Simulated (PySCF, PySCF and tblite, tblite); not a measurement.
# C7H8FN: conformers and averaged spectra, part 3 of 3

PySCF and tblite. Atoms count from 0. The steps go on from the part before.

## (8) Couplings, conformer 2: B3LYP/pcJ-1+6-31G*

Job settings and geometry (Å):

```
{"job": {"xc": "B3LYP", "basis": {"default": "6-31G*", "H": "pcJ-1", "F": "pcJ-1"}, "nuclei": ["H", "F", "P", "Si", "B"], "kind": "j"}, "charge": 0, "multiplicity": 1}
N      2.501782    -0.837929     0.190580
C      1.766774     0.402832     0.381977
C      0.294831     0.201103     0.137097
C     -0.303407    -1.043758     0.279455
C     -1.658893    -1.211706     0.057364
C     -2.445853    -0.133955    -0.311982
C     -1.874899     1.118302    -0.457606
C     -0.520219     1.264083    -0.229915
F      0.028377     2.495315    -0.375411
H      2.441850    -1.132321    -0.779053
H      3.480770    -0.700666     0.414348
H      1.906527     0.711126     1.425245
H      2.123703     1.230154    -0.254217
H      0.318705    -1.876091     0.568261
H     -2.103621    -2.188388     0.174531
H     -3.502937    -0.263860    -0.486843
H     -2.460487     1.977788    -0.743740
```

The log of the run:

```text
coarse grid: 14712 points
cycle   1  E = -426.1274824625  dE =  1.446e+00  |g| = 6.288e-01  |ddm| = 3.974e+00
cycle   2  E = -426.0677775310  dE =  5.970e-02  |g| = 8.435e-01  |ddm| = 1.294e+00
cycle   3  E = -426.2080263437  dE = -1.402e-01  |g| = 1.247e-01  |ddm| = 7.904e-01
cycle   4  E = -426.2117545693  dE = -3.728e-03  |g| = 4.951e-02  |ddm| = 1.855e-01
cycle   5  E = -426.2123893275  dE = -6.348e-04  |g| = 1.458e-02  |ddm| = 6.012e-02
cycle   6  E = -426.2124398497  dE = -5.052e-05  |g| = 3.589e-03  |ddm| = 1.699e-02
cycle   7  E = -426.2124428731  dE = -3.023e-06  |g| = 9.193e-04  |ddm| = 4.128e-03
final grid: 144032 points
cycle   8  E = -426.1566802418  dE = -7.005e-05  |g| = 8.753e-03  |ddm| = 3.465e-02
cycle   9  E = -426.1566663568  dE =  1.388e-05  |g| = 1.258e-02  |ddm| = 1.825e-02
cycle  10  E = -426.1566967587  dE = -3.040e-05  |g| = 1.393e-03  |ddm| = 1.108e-02
cycle  11  E = -426.1566971074  dE = -3.487e-07  |g| = 2.140e-04  |ddm| = 1.379e-03
cycle  12  E = -426.1566971129  dE = -5.471e-09  |g| = 1.301e-04  |ddm| = 3.171e-04
cycle  13  E = -426.1566971172  dE = -4.349e-09  |g| = 3.571e-05  |ddm| = 1.612e-04
cycle  14  E = -426.1566971176  dE = -3.300e-10  |g| = 1.085e-05  |ddm| = 4.073e-05
converged SCF energy = -426.1566971176

Indirect spin-spin couplings (Hz)
  i      j    bonds     total        FC       PSO       DSO        SD
  8 F    9 H    5     -0.455    -0.076     0.255    -0.553    -0.081
  8 F   10 H    5     -0.550    -0.209     0.514    -0.833    -0.022
  8 F   11 H    4      1.427     1.850    -0.256     0.014    -0.182
  8 F   12 H    4      3.297     3.267    -1.253     1.486    -0.204
  8 F   13 H    4      6.515     7.085     1.027    -1.437    -0.159
  8 F   14 H    5     -0.900     0.145     0.535    -1.410    -0.171
  8 F   15 H    4      4.656     5.083     1.048    -1.351    -0.124
  8 F   16 H    3     10.539    14.020    -2.622     0.048    -0.908
  9 H   10 H    2     -9.633    -9.470     4.255    -4.418         -
  9 H   11 H    3     15.829    16.923     2.476    -3.570         -
  9 H   12 H    3      3.199     3.393     0.379    -0.573         -
  9 H   13 H    5      0.530     0.152    -0.613     0.990         -
  9 H   14 H    6     -0.161    -0.027     0.301    -0.435         -
  9 H   15 H    7     -0.258     0.003     0.486    -0.747         -
  9 H   16 H    6     -0.308    -0.027     0.571    -0.852         -
 10 H   11 H    3      3.215     3.256     0.418    -0.460         -
 10 H   12 H    3      1.681     1.920     0.517    -0.756         -
 10 H   13 H    5     -0.427    -0.080     0.924    -1.271         -
 10 H   14 H    6     -0.311     0.014     0.748    -1.072         -
 10 H   15 H    7     -0.354    -0.008     0.733    -1.079         -
 11 H   12 H    2    -15.568   -15.355     1.488    -1.700         -
 11 H   13 H    4     -1.757    -1.666     0.193    -0.285         -
 11 H   14 H    5      0.260     0.604     0.678    -1.022         -
 11 H   15 H    6     -1.675    -1.304     0.708    -1.078         -
 11 H   16 H    5      0.202     0.531     0.762    -1.091         -
 12 H   13 H    4     -1.360    -0.876     1.059    -1.543         -
 12 H   14 H    5      0.271     0.703     0.867    -1.299         -
 12 H   15 H    6     -0.906    -0.523     0.772    -1.155         -
 13 H   14 H    3      8.867     9.026     0.112    -0.270         -
 13 H   15 H    4      0.975     1.609     1.164    -1.797         -
 13 H   16 H    5     -0.293     0.355     1.182    -1.829         -
 14 H   15 H    3      8.303     8.529     0.201    -0.427         -
 14 H   16 H    4      0.279     0.943     1.185    -1.848         -
 15 H   16 H    3      9.271     9.494     0.169    -0.392         -
```

It took 32 s on 1 thread of Intel Xeon 6975P-C, shared host; peak memory 0.98 GiB.

In short: HOMO -6.38 eV, LUMO -0.09 eV; dipole 1.04 D.

## (9) Couplings, conformer 3: B3LYP/pcJ-1+6-31G*

Job settings and geometry (Å):

```
{"job": {"xc": "B3LYP", "basis": {"default": "6-31G*", "H": "pcJ-1", "F": "pcJ-1"}, "nuclei": ["H", "F", "P", "Si", "B"], "kind": "j"}, "charge": 0, "multiplicity": 1}
N      2.491563     0.569487    -0.468269
C      1.777988    -0.203020     0.541885
C      0.299544    -0.130387     0.266481
C     -0.280568    -0.901525    -0.733030
C     -1.631091    -0.809838    -1.018347
C     -2.434570     0.061412    -0.302460
C     -1.885063     0.838022     0.701538
C     -0.532005     0.733024     0.967314
F     -0.018205     1.490521     1.960149
H      2.331383     0.179620    -1.391201
H      3.488439     0.552846    -0.286013
H      2.081716    -1.265046     0.574026
H      1.996593     0.246338     1.513392
H      0.339549    -1.588334    -1.291518
H     -2.057868    -1.420414    -1.799732
H     -3.488487     0.135940    -0.522728
H     -2.485916     1.523385     1.278603
```

The log of the run:

```text
coarse grid: 14712 points
cycle   1  E = -426.1216030997  dE =  1.450e+00  |g| = 6.327e-01  |ddm| = 3.957e+00
cycle   2  E = -426.0705200036  dE =  5.108e-02  |g| = 8.302e-01  |ddm| = 1.258e+00
cycle   3  E = -426.2047151655  dE = -1.342e-01  |g| = 1.101e-01  |ddm| = 7.207e-01
cycle   4  E = -426.2073213395  dE = -2.606e-03  |g| = 4.968e-02  |ddm| = 1.677e-01
cycle   5  E = -426.2079513369  dE = -6.300e-04  |g| = 1.486e-02  |ddm| = 6.060e-02
cycle   6  E = -426.2080049633  dE = -5.363e-05  |g| = 3.660e-03  |ddm| = 1.703e-02
cycle   7  E = -426.2080080949  dE = -3.132e-06  |g| = 1.105e-03  |ddm| = 4.333e-03
final grid: 144032 points
cycle   8  E = -426.1527544764  dE = -6.728e-05  |g| = 9.031e-03  |ddm| = 3.089e-02
cycle   9  E = -426.1527395901  dE =  1.489e-05  |g| = 1.297e-02  |ddm| = 1.841e-02
cycle  10  E = -426.1527722068  dE = -3.262e-05  |g| = 1.367e-03  |ddm| = 1.107e-02
cycle  11  E = -426.1527725435  dE = -3.367e-07  |g| = 2.323e-04  |ddm| = 1.344e-03
cycle  12  E = -426.1527725500  dE = -6.469e-09  |g| = 1.373e-04  |ddm| = 3.180e-04
cycle  13  E = -426.1527725548  dE = -4.828e-09  |g| = 3.484e-05  |ddm| = 1.605e-04
cycle  14  E = -426.1527725551  dE = -2.976e-10  |g| = 1.251e-05  |ddm| = 4.179e-05
converged SCF energy = -426.1527725551

Indirect spin-spin couplings (Hz)
  i      j    bonds     total        FC       PSO       DSO        SD
  8 F    9 H    5      0.261     0.520     0.857    -1.044    -0.073
  8 F   10 H    5      0.226     0.432     0.554    -0.740    -0.021
  8 F   11 H    4      3.391     4.288     0.223    -0.988    -0.131
  8 F   12 H    4      2.491     2.382    -1.327     1.658    -0.223
  8 F   13 H    4      6.218     6.980     0.857    -1.452    -0.167
  8 F   14 H    5     -0.968     0.030     0.573    -1.411    -0.160
  8 F   15 H    4      4.454     4.842     1.093    -1.350    -0.131
  8 F   16 H    3      9.717    13.185    -2.616     0.066    -0.918
  9 H   10 H    2     -8.683    -8.539     4.296    -4.440         -
  9 H   11 H    3      2.965     3.129     0.536    -0.701         -
  9 H   12 H    3     15.965    17.055     2.411    -3.500         -
  9 H   13 H    5      0.563    -0.079    -1.378     2.020         -
  9 H   15 H    7     -0.224     0.035     0.461    -0.720         -
  9 H   16 H    6     -0.354    -0.033     0.665    -0.986         -
 10 H   11 H    3      2.030     2.255     0.591    -0.817         -
 10 H   12 H    3      3.039     3.084     0.386    -0.431         -
 10 H   13 H    5     -0.447    -0.177     0.674    -0.944         -
 10 H   14 H    6     -0.192     0.137     0.735    -1.064         -
 10 H   15 H    7     -0.536    -0.190     0.736    -1.082         -
 11 H   12 H    2    -10.113    -9.796     1.527    -1.844         -
 11 H   13 H    4     -0.162    -0.608    -0.955     1.401         -
 11 H   15 H    6     -0.764    -0.387     0.723    -1.099         -
 11 H   16 H    5      0.215     0.621     0.897    -1.303         -
 12 H   13 H    4     -0.654    -0.173     1.035    -1.517         -
 12 H   15 H    6     -0.477    -0.089     0.791    -1.179         -
 13 H   14 H    3      8.541     8.723     0.081    -0.263         -
 13 H   15 H    4      0.812     1.455     1.172    -1.815         -
 13 H   16 H    5     -0.304     0.352     1.188    -1.845         -
 14 H   15 H    3      8.408     8.632     0.205    -0.429         -
 14 H   16 H    4      0.293     0.956     1.185    -1.848         -
 15 H   16 H    3      9.307     9.530     0.167    -0.390         -
```

Wall time 31 s (1 thread of Intel Xeon 6975P-C, shared host); peak memory 0.98 GiB.

Key values: HOMO -6.31 eV, LUMO -0.26 eV; dipole 2.27 D.

## (10) The ensemble: properties at PBE0/pcSseg-1

Job settings and geometry (Å):

```
{"job": {"study": "conf", "smiles": "NCc1ccccc1F", "search": {"seed": 2239, "n_embed": 90, "ff_keep": 18, "window": 3.0, "nmax": 10, "temps": [150, 200, 250, 298.15, 400], "t_ref": 298.15, "order": 0.0005}, "level": {"nmr": {"xc": "PBE0", "basis": "pcSseg-1"}, "j": {"xc": "B3LYP", "basis": {"default": "6-31G*", "H": "pcJ-1", "F": "pcJ-1"}, "nuclei": ["H", "F", "P", "Si", "B"]}}, "kind": "conf"}, "charge": 0, "multiplicity": 1}
N      2.630732    -0.104255     0.622696
C      1.840772    -0.085439    -0.600360
C      0.350805    -0.037646    -0.353675
C     -0.442337    -1.175803    -0.423921
C     -1.794868    -1.125604    -0.133816
C     -2.384347     0.070674     0.237916
C     -1.618375     1.220364     0.322034
C     -0.270520     1.145768     0.029066
F      0.471965     2.274836     0.121364
H      2.343590    -0.876886     1.215193
H      2.490317     0.755856     1.142455
H      2.150982     0.790622    -1.176255
H      2.088631    -0.984439    -1.171065
H      0.012741    -2.111492    -0.715130
H     -2.390502    -2.023479    -0.198569
H     -3.438961     0.111607     0.462971
H     -2.047622     2.167344     0.609187
```

The log of the run:

```text
conformer  sym    E(xTB)   E(DFT)   G(298.15 K)  weight  dipole/D
    1     C1      0.000    0.000    0.000   0.5088    2.137
    2     C1      0.858    0.146    0.033   0.4813    0.989
    3     C1      2.173    2.537    2.336   0.0099    2.210

mean shielding (ppm) by class
class atoms           150 K      200 K      250 K   298.15 K      400 K
  0 N  0            223.298    223.271    223.305    223.361    223.505
  1 C  1            141.352    141.345    141.356    141.375    141.423
  2 C  2              48.91     48.904     48.916     48.936      48.99
  3 C  3             52.599     52.596     52.594     52.589     52.574
  4 C  4             57.402     57.403     57.405     57.408     57.419
  5 C  5             53.413     53.412     53.411     53.408     53.401
  6 C  6             65.795     65.792     65.791      65.79     65.783
  7 C  7             16.299     16.297     16.299     16.301     16.307
  8 F  8            297.803    297.801    297.783    297.752     297.66
  9 H  9,10          30.893     30.893     30.894     30.896     30.901
 10 H  11,12         27.549     27.549     27.549     27.547     27.544
 11 H  13            23.711     23.713     23.713     23.713     23.716
 12 H  14            24.292     24.292     24.292     24.292     24.292
 13 H  15            24.197     24.197     24.197     24.197     24.196
 14 H  16            24.384     24.384     24.384     24.383     24.382
```

The search (ETKDG, MMFF94s, GFN2-xTB) embedded 90 structures, kept 3 distinct ones after the force field and 3 after xTB; 3 were carried on (window 3.0 kcal/mol at the search's own energies). Energies: PBE0/pcSseg-1 with D3(BJ).

The conformers at 298 K:

```tsv
no.	group	mirror pair	ΔE xTB	ΔE DFT	ΔG	weight (%)	μ (D)	H9–N0–C1–C2 (°)	N0–C1–C2–C3 (°)	A, B, C (GHz)
1	C1	yes	0.00	0.00	0.00	50.9	2.14	55	-100	2.68, 1.45, 1.01
2	C1	yes	0.86	0.15	0.03	48.1	0.99	65	25	2.46, 1.50, 0.95
3	C1	yes	2.17	2.54	2.34	1.0	2.21	-62	78	2.53, 1.48, 1.00
```

Energies in kcal/mol. ΔG holds xTB vibrations and rotation, symmetry numbers and mirror pairs.

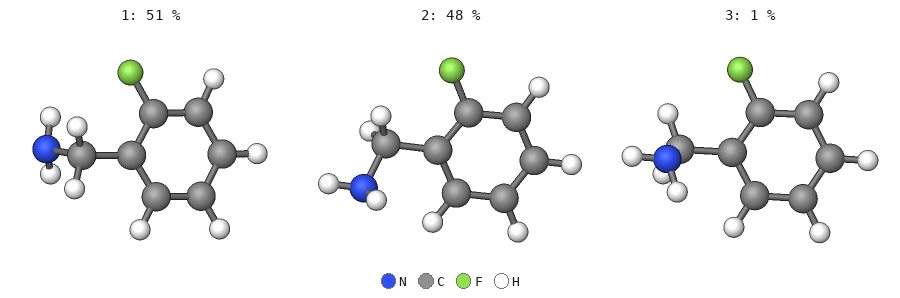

Conformers, most populated first.

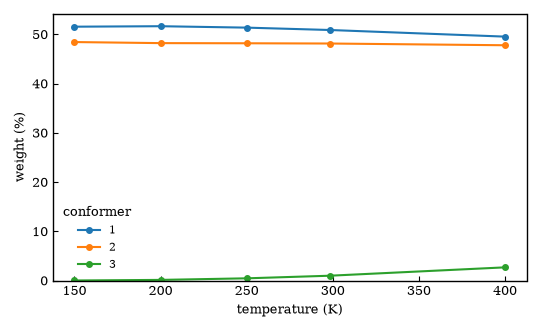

Weights against temperature.

How the weights hang on the way they are made:

```tsv
scheme	1	2	3	mean μ (D)
DFT free energy	51	48	1	1.58
DFT energy, symmetry counted	56	44	1	1.64
DFT energy alone	56	44	1	1.64
xTB energy, symmetry counted	79	19	2	1.92
xTB free energy	76	22	3	1.89
lowest conformer only	100	0	0	2.14
equal weights	33	33	33	1.78
conformers found from three starts alone	0	98	2	1.01
```

Shifts against references run at the same level ($^{13}$C TMS 186.9, $^{15}$N NH3 267.7, $^{19}$F CFCl3 170.9, $^{1}$H TMS 31.72 ppm of shielding), by class of atoms, at 298 K:

```tsv
atoms	environment	no. 1	no. 2	no. 3	average
C7	aromatic carbon bearing fluorine	171.2	170.0	170.6	170.6
C2	substituted aromatic carbon	140.4	135.5	136.2	138.0
C3	aromatic CH	134.7	134.0	135.4	134.3
C5	aromatic CH	133.7	133.3	134.1	133.5
C4	aromatic CH	129.7	129.4	129.0	129.5
C6	aromatic CH	121.9	120.3	122.0	121.1
C1	sp3 CH2 bonded to N, on an aromatic ring	48.1	42.9	44.2	45.6
H13	hydrogen on an aromatic CH	7.46	8.59	7.52	8.00
H15	hydrogen on an aromatic CH	7.52	7.51	7.57	7.52
H14	hydrogen on an aromatic CH	7.37	7.49	7.40	7.42
H16	hydrogen on an aromatic CH	7.37	7.29	7.42	7.33
H11, H12	hydrogen on an sp3 CH2 bonded to N, on an aromatic ring	3.99	4.35	4.25	4.17
H9, H10	hydrogen on an amine nitrogen	0.89	0.75	0.55	0.82
N0	amine nitrogen	53.8	34.4	41.3	44.4
F8	aryl fluorine	-128.1	-125.5	-122.1	-126.8
```

Couplings (Hz, B3LYP/pcJ-1+6-31G*; one pair named for each class), from conformers that hold 100 % of the weight:

```tsv
pair	bonds	no. 1	no. 2	no. 3	average
H11–H12	2	-14.2	-15.6	-10.1	-14.8
H9–H10	2	-9.0	-9.6	-8.7	-9.3
F8–H16	3	10.5	10.5	9.7	10.5
H15–H16	3	9.3	9.3	9.3	9.3
H13–H14	3	8.4	8.9	8.5	8.6
H14–H15	3	8.4	8.3	8.4	8.4
H9–H11	3	9.5	6.0	6.0	7.8
F8–H13	4	6.7	6.5	6.2	6.6
F8–H15	4	4.7	4.7	4.5	4.7
F8–H11	4	1.5	2.4	2.9	1.9
H13–H15	4	0.8	1.0	0.8	0.9
H11–H13	4	-0.2	-1.6	-0.4	-0.9
```

Effective distances for nuclear Overhauser effects, ⟨r⁻⁶⟩^(−1/6) over all pairs of two classes (Å): H13···H14 2.47; H14···H15 2.47; H15···H16 2.49; H9···H11 2.52; H11···H13 2.87; H9···H13 3.08.

## (11) Summary of results

What follows sums up all 3 parts.

| quantity | value |
| --- | --- |
| conformers | 3; the first in weight is no. 1 (C1), 51 % at 298 K |
| root-mean-square dipole | 1.69 D |
| averaged $^{13}$C shifts (PBE0/pcSseg-1) | 170.6, 138.0, 134.3, 133.5, 129.5, 121.1, 45.6 ppm |
| averaged $^{1}$H shifts (PBE0/pcSseg-1) | 8.00, 7.52, 7.42, 7.33, 4.17, 0.82 ppm |
| averaged $^{19}$F shifts (PBE0/pcSseg-1) | -126.8 ppm |

**Reading.** At 298 K conformer 1 holds 51 % of the ensemble (52 % at 150 K, 50 % at 400 K). Among conformers over 5 %, H13 differs by 1.14 ppm, while the average moves by 0.01 ppm from 150 to 400 K. Among vicinal couplings, H9–H11 differs most between the conformers listed (9.5 for no. 1, 6.0 for no. 2, 6.0 for no. 3; average 7.8 Hz). Protons on O, N, S or Se exchange and bind to solvent, so their values hold for the lone molecule only.
